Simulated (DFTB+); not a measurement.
Geometry relaxation of AsH$_{3}$O$_{2}$ (part 1 of 2)

System: AsH$_{3}$O$_{2}$, SMILES O[AsH]O.
Method: GFN1-xTB, R-SCC, dispersion built in (DFTB+ 25.1).

The geometry comes from this level: GFN2-xTB.

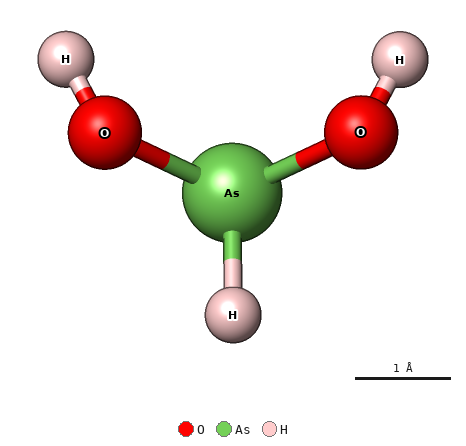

*The starting structure (ball-and-stick view, seen at a tilt).*

## The input (dftb_in.hsd)
```
Geometry = xyzFormat {
  <<< "geo.xyz"
}

Driver = ConjugateGradient {
  MovedAtoms = 1:-1
  MaxForceComponent = 0.001
  MaxSteps = 100
  AppendGeometries = Yes
}

Hamiltonian = xTB {
  Method = "GFN1-xTB"
}

Analysis {
  PrintForces = Yes
}

Options {
  WriteResultsTag = Yes
}

ParserOptions {
  ParserVersion = 14
}
```

## File geo.xyz
```
6

O     -1.314870    -0.045410    -0.469720
As     0.426230     0.295150    -0.600780
O      0.905540    -0.122530     1.061280
H     -1.563930    -0.873080    -0.879490
H      0.219370     1.724690    -0.231640
H      1.327670    -0.978820     1.120350
```

Machine: 1 thread of AMD EPYC (Zen 2), 64 GiB of memory available, shared host.

Launch command:
```bash
dftb+ > output.log
```

## What the program printed
```
|  DFTB+ development version (commit: a23bfb2)

Reading input file 'dftb_in.hsd'
Parser version: 14

--------------------------------------------------------------------------------
WARNING!
-> This driver is deprecated and will be removed in future versions.
Please use the GeometryOptimisation driver instead.
Path: dftbplusinput/Driver/ConjugateGradient
Line: 5-10 (File: dftb_in.hsd)

Processed input in HSD format written to 'dftb_pin.hsd'

Starting initialization...
--------------------------------------------------------------------------------
OpenMP threads:              1
Chosen random seed:          1641527228
Current stacksize:           unlimited
Mode:                        Conjugate gradient relaxation
Self consistent charges:     Yes
SCC-tolerance:                 0.100000E-04
Max. scc iterations:                    100
Shell resolved Hubbard:      Yes
Spin polarisation:           No
Nr. of up electrons:            10.000000
Nr. of down electrons:          10.000000
Periodic boundaries:         No
Electronic solver:           Relatively robust
Mixer:                       Broyden mixer
Mixing parameter:                  0.200000
Nr. of chrg. vec. in memory:            100
Max. SCC-cycles:                        100
Nr. of moved atoms:                       6
Max. nr. of geometry steps:             100
Force tolerance:               0.100000E-02
tblite library version:      0.3.0
-> parametrization:          GFN1-xTB
-> repulsion:                Yes
-> dispersion:               Yes
-> halogen bonding:          Yes
-> electrostatics:           Yes
   -> isotropic:             Yes
   -> anisotropic:           No
   -> third-order:           Yes
Electronic temperature:              0.950045E-03 H      0.258520E-01 eV
Initial charges:             Set automatically (system chrg:   0.000E+00)
Included shells:             O:  s, p
                            As:  s, p, d
                             H:  s, s2
Extra options:
                             Mulliken analysis
Force type                   original

--------------------------------------------------------------------------------

***  Geometry step: 0

 iSCC Total electronic   Diff electronic      SCC error
    1   -0.12765355E+02    0.00000000E+00    0.13851162E+01
    2   -0.13441313E+02   -0.12765355E+02    0.69675873E+00
    3   -0.13460355E+02   -0.67595850E+00    0.37698286E+00
    4   -0.13464328E+02   -0.19041770E-01    0.16300492E+00
    5   -0.13450178E+02   -0.39727749E-02    0.15494822E+00
    6   -0.13465124E+02    0.14149627E-01    0.64727804E-01
    7   -0.13467548E+02   -0.14945772E-01    0.29196140E-01
    8   -0.13468150E+02   -0.24239114E-02    0.47242313E-02
    9   -0.13468163E+02   -0.60190143E-03    0.20117210E-02
   10   -0.13468166E+02   -0.13249345E-04    0.68344161E-03
   11   -0.13468166E+02   -0.28095362E-05    0.57387371E-04
   12   -0.13468166E+02   -0.36263218E-06    0.18908501E-05

Total Energy:                      -13.4183314762 H         -365.1314 eV
Extrapolated to 0K:                -13.4183314762 H         -365.1314 eV
Total Mermin free energy:          -13.4183314762 H         -365.1314 eV
Force related energy:              -13.4183314762 H         -365.1314 eV

Maximal force component:             0.707217E-02
Averaged force norm:                 0.556411E-02

--------------------------------------------------------------------------------

***  Geometry step: 1

 iSCC Total electronic   Diff electronic      SCC error
    1   -0.13470897E+02    0.00000000E+00    0.16710163E-01
    2   -0.13470962E+02   -0.27306920E-02    0.99111329E-02
    3   -0.13470967E+02   -0.64917416E-04    0.69224236E-02
    4   -0.13470970E+02   -0.58831760E-05    0.31804540E-02
    5   -0.13470970E+02   -0.23053549E-05    0.13144602E-03
    6   -0.13470970E+02   -0.20075564E-06    0.47425638E-04
    7   -0.13470970E+02   -0.55908522E-08    0.14402006E-05

Total Energy:                      -13.4186141867 H         -365.1391 eV
Extrapolated to 0K:                -13.4186141867 H         -365.1391 eV
Total Mermin free energy:          -13.4186141867 H         -365.1391 eV
Force related energy:              -13.4186141867 H         -365.1391 eV

Maximal force component:             0.858622E-02
Averaged force norm:                 0.949497E-02

--------------------------------------------------------------------------------

***  Geometry step: 2

 iSCC Total electronic   Diff electronic      SCC error
    1   -0.13470267E+02    0.00000000E+00    0.46826665E-02
    2   -0.13470272E+02    0.70314456E-03    0.27087048E-02
    3   -0.13470272E+02   -0.50961877E-05    0.18945258E-02
    4   -0.13470273E+02   -0.45401480E-06    0.88599420E-03
    5   -0.13470273E+02   -0.17262358E-06    0.36273902E-04
    6   -0.13470273E+02   -0.15539293E-07    0.45914062E-05

Total Energy:                      -13.4186641131 H         -365.1404 eV
Extrapolated to 0K:                -13.4186641131 H         -365.1404 eV
Total Mermin free energy:          -13.4186641131 H         -365.1404 eV
Force related energy:              -13.4186641131 H         -365.1404 eV

Maximal force component:             0.641842E-02
Averaged force norm:                 0.666230E-02

--------------------------------------------------------------------------------

***  Geometry step: 3

 iSCC Total electronic   Diff electronic      SCC error
    1   -0.13467504E+02    0.00000000E+00    0.66870680E-02
    2   -0.13467509E+02    0.27686004E-02    0.28406550E-02
    3   -0.13467509E+02   -0.46196424E-05    0.28739623E-02
    4   -0.13467509E+02   -0.31695611E-06    0.66634200E-03
    5   -0.13467509E+02   -0.11173974E-06    0.54389088E-04
    6   -0.13467509E+02   -0.40717950E-07    0.23005917E-04
    7   -0.13467509E+02   -0.33854342E-09    0.29156216E-05

Total Energy:                      -13.4190036442 H         -365.1497 eV
Extrapolated to 0K:                -13.4190036442 H         -365.1497 eV
Total Mermin free energy:          -13.4190036442 H         -365.1497 eV
Force related energy:              -13.4190036442 H         -365.1497 eV

Maximal force component:             0.593787E-02
Averaged force norm:                 0.473102E-02

--------------------------------------------------------------------------------

***  Geometry step: 4

 iSCC Total electronic   Diff electronic      SCC error
    1   -0.13462504E+02    0.00000000E+00    0.11340070E-01
    2   -0.13462517E+02    0.50049941E-02    0.46192318E-02
    3   -0.13462518E+02   -0.12681714E-04    0.49169104E-02
    4   -0.13462518E+02   -0.87020270E-06    0.10962872E-02
    5   -0.13462518E+02   -0.32144990E-06    0.89221813E-04
    6   -0.13462518E+02   -0.10863199E-06    0.49979821E-04
    7   -0.13462518E+02   -0.89430330E-09    0.50399310E-05

Total Energy:                      -13.4188095274 H         -365.1444 eV
Extrapolated to 0K:                -13.4188095274 H         -365.1444 eV
Total Mermin free energy:          -13.4188095274 H         -365.1444 eV
Force related energy:              -13.4188095274 H         -365.1444 eV

Maximal force component:             0.116083E-01
Averaged force norm:                 0.117704E-01

--------------------------------------------------------------------------------

***  Geometry step: 5

 iSCC Total electronic   Diff electronic      SCC error
    1   -0.13466126E+02    0.00000000E+00    0.80955725E-02
    2   -0.13466132E+02   -0.36076940E-02    0.32877094E-02
    3   -0.13466133E+02   -0.63953623E-05    0.35103945E-02
    4   -0.13466133E+02   -0.42964718E-06    0.78241911E-03
    5   -0.13466133E+02   -0.15668242E-06    0.63261542E-04
    6   -0.13466133E+02   -0.55618536E-07    0.30095836E-04
    7   -0.13466133E+02   -0.33427838E-09    0.40847188E-05

Total Energy:                      -13.4190425180 H         -365.1507 eV
Extrapolated to 0K:                -13.4190425180 H         -365.1507 eV
Total Mermin free energy:          -13.4190425180 H         -365.1507 eV
Force related energy:              -13.4190425180 H         -365.1507 eV

Maximal force component:             0.628556E-02
Averaged force norm:                 0.612911E-02

--------------------------------------------------------------------------------

***  Geometry step: 6

 iSCC Total electronic   Diff electronic      SCC error
    1   -0.13467195E+02    0.00000000E+00    0.80332232E-02
    2   -0.13467210E+02   -0.10617846E-02    0.44686379E-02
    3   -0.13467211E+02   -0.15669928E-04    0.26519924E-02
    4   -0.13467211E+02   -0.81701691E-06    0.44779351E-03
    5   -0.13467211E+02   -0.21470163E-06    0.50574259E-04
    6   -0.13467211E+02   -0.18880165E-07    0.22907308E-04
    7   -0.13467211E+02   -0.20246382E-09    0.21730119E-05

Total Energy:                      -13.4195426124 H         -365.1643 eV
Extrapolated to 0K:                -13.4195426124 H         -365.1643 eV
Total Mermin free energy:          -13.4195426124 H         -365.1643 eV
Force related energy:              -13.4195426124 H         -365.1643 eV

Maximal force component:             0.401442E-02
Averaged force norm:                 0.424230E-02

--------------------------------------------------------------------------------

***  Geometry step: 7

 iSCC Total electronic   Diff electronic      SCC error
    1   -0.13467602E+02    0.00000000E+00    0.13922763E-01
    2   -0.13467641E+02   -0.39095247E-03    0.79686585E-02
    3   -0.13467643E+02   -0.38998428E-04    0.48309603E-02
    4   -0.13467644E+02   -0.18473062E-05    0.79780713E-03
    5   -0.13467644E+02   -0.55816722E-06    0.99797604E-04
    6   -0.13467644E+02   -0.54724515E-07    0.47360364E-04
    7   -0.13467644E+02   -0.69013950E-09    0.33074392E-05

Total Energy:                      -13.4198583334 H         -365.1729 eV
Extrapolated to 0K:                -13.4198583334 H         -365.1729 eV
Total Mermin free energy:          -13.4198583334 H         -365.1729 eV
Force related energy:              -13.4198583334 H         -365.1729 eV

Maximal force component:             0.469318E-02
Averaged force norm:                 0.410567E-02

--------------------------------------------------------------------------------

***  Geometry step: 8

 iSCC Total electronic   Diff electronic      SCC error
    1   -0.13464875E+02    0.00000000E+00    0.24759072E-01
    2   -0.13464970E+02    0.27683689E-02    0.14567624E-01
    3   -0.13464974E+02   -0.95063799E-04    0.89770115E-02
    4   -0.13464976E+02   -0.39653722E-05    0.14719346E-02
    5   -0.13464976E+02   -0.14502182E-05    0.16923104E-03
    6   -0.13464976E+02   -0.17446357E-06    0.90261296E-04
    7   -0.13464976E+02   -0.21383357E-08    0.41959756E-05

Total Energy:                      -13.4190427380 H         -365.1507 eV
Extrapolated to 0K:                -13.4190427380 H         -365.1507 eV
Total Mermin free energy:          -13.4190427380 H         -365.1507 eV
Force related energy:              -13.4190427380 H         -365.1507 eV

Maximal force component:             0.118933E-01
Averaged force norm:                 0.118183E-01

--------------------------------------------------------------------------------

***  Geometry step: 9

 iSCC Total electronic   Diff electronic      SCC error
    1   -0.13467534E+02    0.00000000E+00    0.24764835E-01
    2   -0.13467629E+02   -0.25577547E-02    0.14464628E-01
    3   -0.13467633E+02   -0.94896427E-04    0.88876580E-02
    4   -0.13467635E+02   -0.45615028E-05    0.14590569E-02
    5   -0.13467635E+02   -0.15840937E-05    0.16226978E-03
    6   -0.13467635E+02   -0.16972360E-06    0.94550382E-04
    7   -0.13467635E+02   -0.36640913E-08    0.49239428E-05

Total Energy:                      -13.4198585156 H         -365.1729 eV
Extrapolated to 0K:                -13.4198585156 H         -365.1729 eV
Total Mermin free energy:          -13.4198585156 H         -365.1729 eV
Force related energy:              -13.4198585156 H         -365.1729 eV

Maximal force component:             0.474266E-02
Averaged force norm:                 0.416072E-02

--------------------------------------------------------------------------------

***  Geometry step: 10

 iSCC Total electronic   Diff electronic      SCC error
    1   -0.13491705E+02    0.00000000E+00    0.46788636E-01
    2   -0.13492215E+02   -0.24069865E-01    0.20878294E-01
    3   -0.13492242E+02   -0.51055091E-03    0.18826791E-01
    4   -0.13492257E+02   -0.26459375E-04    0.31121915E-02
    5   -0.13492258E+02   -0.14740566E-04    0.57955032E-03
    6   -0.13492258E+02   -0.10393904E-05    0.37403470E-03
    7   -0.13492258E+02   -0.72684550E-07    0.97593172E-04
    8   -0.13492258E+02   -0.26651989E-07    0.12416513E-05

Total Energy:                      -13.4071157617 H         -364.8262 eV
Extrapolated to 0K:                -13.4071157617 H         -364.8262 eV
Total Mermin free energy:          -13.4071157617 H         -364.8262 eV
Force related energy:              -13.4071157617 H         -364.8262 eV

Maximal force component:             0.868889E-01
Averaged force norm:                 0.803167E-01

--------------------------------------------------------------------------------

***  Geometry step: 11

 iSCC Total electronic   Diff electronic      SCC error
    1   -0.13468621E+02    0.00000000E+00    0.45304759E-01
    2   -0.13469093E+02    0.23636880E-01    0.20007511E-01
    3   -0.13469119E+02   -0.47222580E-03    0.17659245E-01
    4   -0.13469132E+02   -0.26033750E-04    0.32427960E-02
    5   -0.13469133E+02   -0.12724230E-04    0.56555337E-03
    6   -0.13469133E+02   -0.11363956E-05    0.30082205E-03
    7   -0.13469133E+02   -0.93097261E-07    0.85791807E-04
    8   -0.13469133E+02   -0.13252198E-07    0.12583022E-05

Total Energy:                      -13.4199199988 H         -365.1746 eV
Extrapolated to 0K:                -13.4199199988 H         -365.1746 eV
Total Mermin free energy:          -13.4199199988 H         -365.1746 eV
Force related energy:              -13.4199199988 H         -365.1746 eV

Maximal force component:             0.265537E-02
Averaged force norm:                 0.165319E-02

--------------------------------------------------------------------------------

***  Geometry step: 12

 iSCC Total electronic   Diff electronic      SCC error
    1   -0.13469081E+02    0.00000000E+00    0.83269165E-03
    2   -0.13469082E+02    0.51559702E-04    0.55595997E-03
    3   -0.13469082E+02   -0.56376107E-07    0.17104279E-03
    4   -0.13469082E+02   -0.29961363E-07    0.11816027E-03
    5   -0.13469082E+02   -0.14436292E-08    0.18233944E-04
    6   -0.13469082E+02   -0.31522696E-09    0.16656298E-05

Total Energy:                      -13.4199559126 H         -365.1756 eV
Extrapolated to 0K:                -13.4199559126 H         -365.1756 eV
Total Mermin free energy:          -13.4199559126 H         -365.1756 eV
Force related energy:              -13.4199559126 H         -365.1756 eV

Maximal force component:             0.175173E-02
Averaged force norm:                 0.127787E-02

--------------------------------------------------------------------------------

***  Geometry step: 13

 iSCC Total electronic   Diff electronic      SCC error
    1   -0.13468973E+02    0.00000000E+00    0.13282876E-02
    2   -0.13468973E+02    0.10847372E-03    0.88468563E-03
    3   -0.13468973E+02   -0.14325509E-06    0.27477535E-03
    4   -0.13468973E+02   -0.76336615E-07    0.18983643E-03
    5   -0.13468973E+02   -0.35835779E-08    0.29188647E-04
    6   -0.13468973E+02   -0.85583274E-09    0.25069643E-05

Total Energy:                      -13.4199839617 H         -365.1763 eV
Extrapolated to 0K:                -13.4199839617 H         -365.1763 eV
Total Mermin free energy:          -13.4199839617 H         -365.1763 eV
Force related energy:              -13.4199839617 H         -365.1763 eV

Maximal force component:             0.290140E-02
Averaged force norm:                 0.158292E-02

--------------------------------------------------------------------------------

***  Geometry step: 14
```

Timing: the DFTB+ run behind this (6 atoms in its input) took 0.36 s of wall time on one thread of AMD EPYC 7R32 (Zen 2). The machine was shared with other jobs, which can slow a run.
